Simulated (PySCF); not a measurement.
**C₂H₉NSi (SiH3(NHEt)): density, localisation and related maps**

```xyz
13

Si    0.4448    1.5001    1.1373
H     0.0874    1.8936    2.5335
H     1.9108    1.1675    1.1280
H     0.2632    2.6496    0.1972
N    -0.6338    0.2308    0.6652
C    -0.7088   -0.3109   -0.6753
C     0.2776   -1.4342   -0.9675
H    -0.9319   -0.4200    1.3839
H    -1.7378   -0.6631   -0.8720
H    -0.5449    0.5166   -1.3877
H     1.3161   -1.0939   -0.8302
H     0.1729   -1.8010   -2.0008
H     0.1152   -2.2875   -0.2895
```

Geometry: PBE0-D3(BJ)/def2-SVP.

Theory: PySCF 2.14.0, PBE0/pcSseg-1, SCF density, gas phase, non-relativistic.

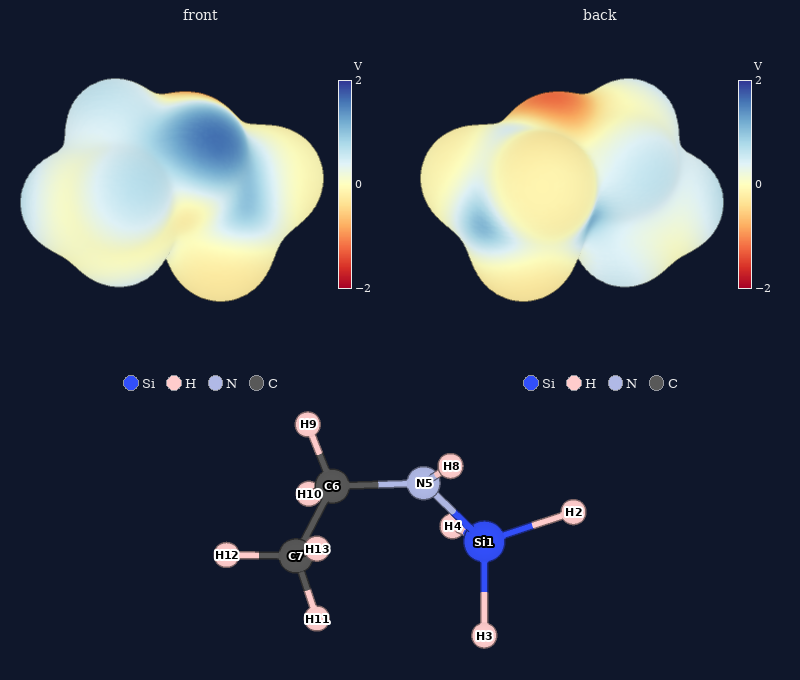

Figure 1. The electrostatic potential painted on the density surface at 0.002 e/bohr³, seen from the front and from behind; red is negative and blue positive. The bare structure is drawn below in the same view.

Question: Where is the surface potential most negative and most positive?

Answer: The most negative region (about −1.1 V, or −25 kcal/mol for a unit charge) lies over N5, the most positive (about +1.6 V, or +37 kcal/mol for a unit charge) over H8. N5 is a likely acceptor of a hydrogen bond.

Question: How polar is the molecule by this calculation?

Answer: Its dipole moment is 1.24 D.

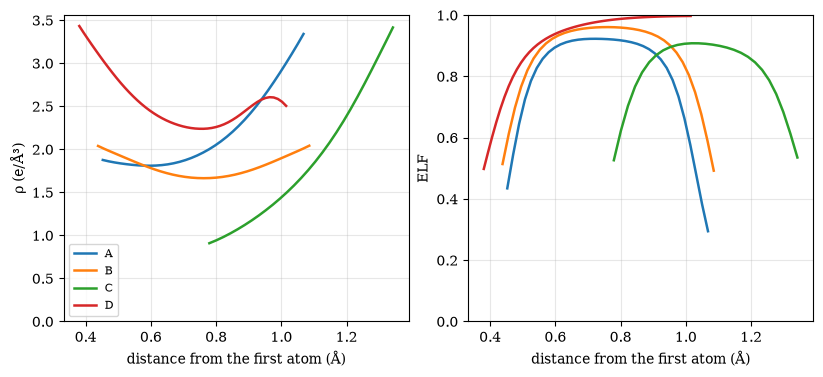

Figure 2. Electron density and electron localisation function along straight lines between neighbouring atoms. The curves leave out the atomic cores.

Question: Which curve belongs to which contact (C–C, C–N, N–H and Si–N)? The first atom named is at distance zero.

Answer: Curve A: C–N (1.45 Å): ρ at the midpoint is about 1.9 e/Å³; the ELF peaks at about 0.90 between the atoms, as expected for a covalent bond. Curve B: C–C (1.52 Å): ρ is about 1.7 e/Å³ halfway; the ELF peaks at about 0.95 between the atoms: a shared electron pair. Curve C: Si–N (1.73 Å): ρ is about 1.1 e/Å³ halfway; the ELF peaks at about 0.90 between the atoms: a shared but strongly polarised pair. Curve D: N–H (1.01 Å): ρ at the midpoint is about 2.8 e/Å³; the ELF climbs to about 1 towards the hydrogen, as it does in any bond to H: an ordinary covalent bond to hydrogen.

Timing: the PBE0/pcSseg-1 NMR shielding run behind this (13 atoms in its input) took 31 s of wall time on one thread of AMD EPYC, with a peak memory of 0.57 GiB. The host was shared, so the time is rough.
